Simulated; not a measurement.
**C$_{6}$H$_{6}$O: single-point calculation**

System: C$_{6}$H$_{6}$O, multiplicity 3.
Method: HF/3-21G, UHF.

The geometry is that of the parent species in another charge or spin state. The geometry comes from this level: PBE0-D4/def2-TZVP.

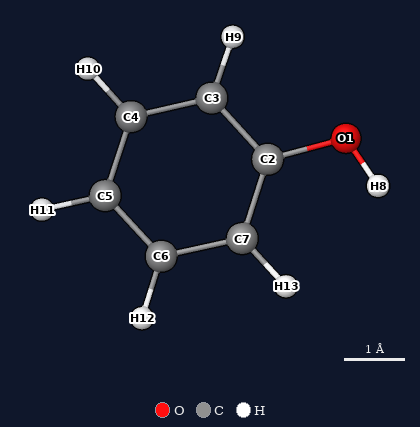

Figure 1. The structure (ball-and-stick view, seen on its broad side; atoms are numbered from 1 in the order of the input). Bond lengths as drawn: C–C 1.38 to 1.39 Å, C–H 1.08 to 1.09 Å, C–O 1.36 Å and H–O 0.96 Å.

### Input
```yaml
crystal:
  periodic: [false, false, false]
  atoms:
    - symbol: O
      position_ang: [0.041560, -2.132590, 1.275290]
    - symbol: C
      position_ang: [0.026580, -0.969120, 0.577900]
    - symbol: C
      position_ang: [1.232630, -0.515560, 0.057130]
    - symbol: C
      position_ang: [1.265850, 0.666750, -0.661400]
    - symbol: C
      position_ang: [0.108700, 1.405820, -0.868640]
    - symbol: C
      position_ang: [-1.090010, 0.946870, -0.346150]
    - symbol: C
      position_ang: [-1.136740, -0.236140, 0.375590]
    - symbol: H
      position_ang: [-0.848660, -2.331560, 1.578030]
    - symbol: H
      position_ang: [2.129200, -1.099970, 0.224790]
    - symbol: H
      position_ang: [2.210020, 1.014920, -1.064820]
    - symbol: H
      position_ang: [0.142190, 2.330230, -1.431970]
    - symbol: H
      position_ang: [-2.002460, 1.512040, -0.498940]
    - symbol: H
      position_ang: [-2.078840, -0.591690, 0.783170]
basis:
  gaussian: {orbitals: 3-21G.json}
accuracy: high
magnetization: {spin_polarized: true, initial_magnetization: 2}
output: {orbitals: {seedname: orbitals}}
hamiltonian: {xc: hf}
```

Machine: 1 thread of Arm Neoverse V1, 24 GiB of memory available, shared host.

Launch command:
```bash
dft run run.yaml --threads 1 --pin off --max-ram 3480MiB --events-out events.jsonl --progress --plain --runs-dir runs
```

### The program's output
```
Functional definition: HF
  name "HF"
  exchange = exact_x
  correlation = 0
1816 factors; integrals over basis functions are off by at most 8.5e-9 eV
mean field evaluation 1: about -8259.7053 eV, gradient 2.4e1 eV
mean field evaluation 2: about -8260.3919 eV, gradient 2.4e1 eV
mean field evaluation 4: about -8263.6028 eV, gradient 2.8e0 eV
mean field evaluation 8: about -8263.6726 eV, gradient 5.7e-1 eV
mean field evaluation 16: about -8264.7777 eV, gradient 1.1e0 eV
mean field evaluation 32: about -8264.3513 eV, gradient 4.0e0 eV
mean field evaluation 64: about -8263.6645 eV, gradient 8.0e-2 eV
mean field evaluation 96: about -8263.6655 eV, gradient 1.0e-5 eV
mean field -8264.81487768 eV, -303.7263446619 hartree, gradient 2.6e-8 eV, S^2 2.330420; 4 other end points of the search recorded, 0 dependent functions left out
reference -8264.81487768 eV, -303.7263446619 hartree; 26, 24 occupied and 49, 51 virtual orbitals, 1816 factors
Total energy: -8264.81487768 eV, -303.7263446619 hartree
```

### Results in brief

| quantity | value |
| --- | --- |
| outcome | converged |
| total energy | −303.726345 hartree |
| basis functions | 75 |
| ⟨S²⟩ | 2.330 |
| SCF solution under orbital rotations | stable |
| HOMO (either spin) | −5.05 eV |
| LUMO (either spin) | 0.79 eV |
| wall time | 9.3 s |
| peak memory | 0.28 GiB |

⟨S²⟩ is 2.33 against 2.00 for a pure state: the solution is spin-contaminated.
